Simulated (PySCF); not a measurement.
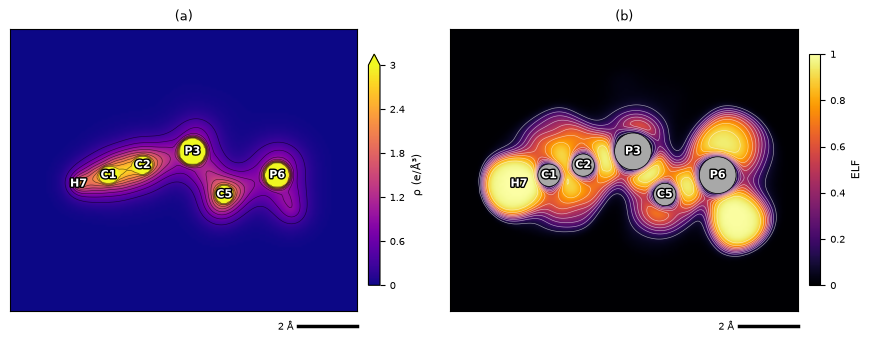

Figure. C4H9P2 (charge +1). (a) total electron density; (b) ELF on the plane of atoms C2, P3 and C5. Grey discs cover the atomic cores in the ELF map.

Geometry: GFN2-xTB.

Level of theory: wB97X-D/def2-SVPD, SCF density, gas phase (PySCF).

```xyz
15

C     2.8809   -1.4913   -0.0047
C     1.8814   -0.8329    0.1201
P     0.4190    0.1028    0.2726
C     0.5888    1.6500   -0.6324
C    -1.0228   -0.8569   -0.2506
P    -2.5538    0.2203    0.1320
H     3.7625   -2.0620   -0.1039
H     0.2738    0.3880    1.6133
H     1.4648    2.1919   -0.2727
H    -0.3032    2.2612   -0.4837
H     0.7152    1.4381   -1.6960
H    -1.0563   -1.7680    0.3554
H    -0.9336   -1.1388   -1.3026
H    -3.4534   -0.8124   -0.1081
H    -2.6676    0.7180   -1.1664
```

**What does the map show?**

- The plane passes through C, P and H nuclei.
- C–C (1.20 Å): ρ is about 2.7 e/Å³ halfway; the ELF peaks at about 0.85 between the atoms; a short, multiple covalent bond.
- C–P (1.74 Å): the density is about 1.3 e/Å³ at the midpoint; the ELF peaks at about 0.95 between the atoms; localised, covalent bonding.
- C–H (1.05 Å): the density is about 2.1 e/Å³ at the midpoint; the ELF climbs to about 1 towards the hydrogen, as it does in any bond to H; a covalent bond by its length.
- C–P (1.81 Å): ρ is about 1.2 e/Å³ halfway; the ELF peaks at about 0.95 between the atoms (localised, covalent bonding).
- C–P (1.91 Å): the density is about 0.98 e/Å³ at the midpoint; the ELF peaks at about 0.95 between the atoms, as expected for a covalent bond.
- The ELF also peaks beside P6, away from the bonds: lone-pair regions.

Time and hardware: the TDDFT wB97X-D/def2-SVPD run behind this (15 atoms in its input) took 70 s of wall time on one thread of Arm Neoverse N1, with a peak memory of 0.85 GiB. The host was shared with other jobs, which can slow a run.
